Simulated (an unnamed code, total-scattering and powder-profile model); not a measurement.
## Cell from a noisy scan: ZnHI

Simulated profile: kinematic lines, pseudo-Voigt shape with a Gaussian part from the instrument and a Lorentzian part 0.9λ/(D cos θ) + 4ε tan θ from the sample; no absorption or asymmetry.

Set-up: Cu Kα1+Kα2 X-rays, λ = 1.5406 Å (Kα1); 5° to 60° in steps of 0.01°; instrument width H² = U tan²θ + V tan θ + W with U = 0.005, V = -0.00461, W = 0.00633 deg²; strongest peak 100000 counts, Poisson noise, background 1 % of it at low angle. The phase is pure ZnHI. The structure is made up (other elements in a known structure type) and was relaxed with DFT (PBE) in that symmetry; it need not be stable. Peaks picked from the smoothed scan:

```csv
2θ (°),height,FWHM (°)
9.028,51.8,0.147
18.110,61.6,0.170
26.483,68.4,0.198
27.307,7.3,0.171
30.914,86.0,0.215
35.420,77.2,0.229
36.681,7.3,0.137
37.244,100.0,0.242
40.054,22.4,0.251
44.805,3.8,0.201
45.273,4.5,0.261
46.319,11.8,0.281
50.950,20.5,0.302
51.864,2.4,0.252
53.267,3.6,0.296
54.516,6.7,0.311
56.320,2.1,0.312
58.326,8.6,0.313
59.615,17.7,0.306
```

Picked widths are read at half the prominence, so those of peaks with close neighbours or at the end of the range are artefacts. Each line has a Kα2 partner, which isn't picked apart here.

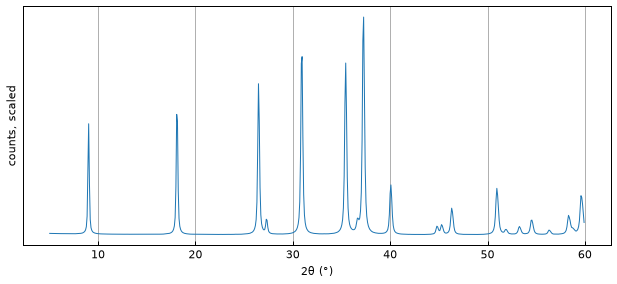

Q: What cell do the peaks give, and how far can it be trusted?

On tetragonal axes (1/d² = (h² + k²)/a² + l²/c²) the peaks free of neighbours at other d are 9.028° = 001, 18.110° = 002, 26.483° = 101, 27.307° = 003, 30.914° = 102, 35.420° = 110, 37.244° = 103, 40.054° = 112, 46.319° = 005, 50.950° = 200, 53.267° = 105, 54.516° = 202, 56.320° = 006, 59.615° = 115. Least squares on the picked positions gives a = 3.5816 Å, c = 9.7929 Å, r.m.s. 0.0058° in 2θ. The other picked peaks are weak, overlap or lie at the end of the range, and are left out of the fit. Where Kα1 and Kα2 aren't resolved the maximum lies above the Kα1 position, which biases the cell low.

The simulation used a = 3.5828 Å, c = 9.7960 Å in P4/nmm, with crystallites of 100 nm and microstrain 0.001; 22 lines above 0.2 % of the strongest lie in the range and 19 maxima were picked. The fitted edges miss the true ones by up to 0.0032 Å.

In the true structure no condition holds for general hkl: the lattice is primitive. Further conditions: hk0: h+k=2n (conditions on zones mark glide planes, those on rows screw axes). Absences alone leave P4/n and P4/nmm; intensities must choose among them.

Measured cost: 18 s on 4 threads of Arm Neoverse V2, shared host (unnamed code, cell relaxation, PBE, ZnHI, 6 atoms, k-mesh 7×7×3, cutoff 420 eV).

[Logs are printed without paths, hosts, clocks, repeated set-up lines and the standing remarks that a program may print on its own settings, such as how far it seeks lower states.]

[A formula made up here can match a known compound.]
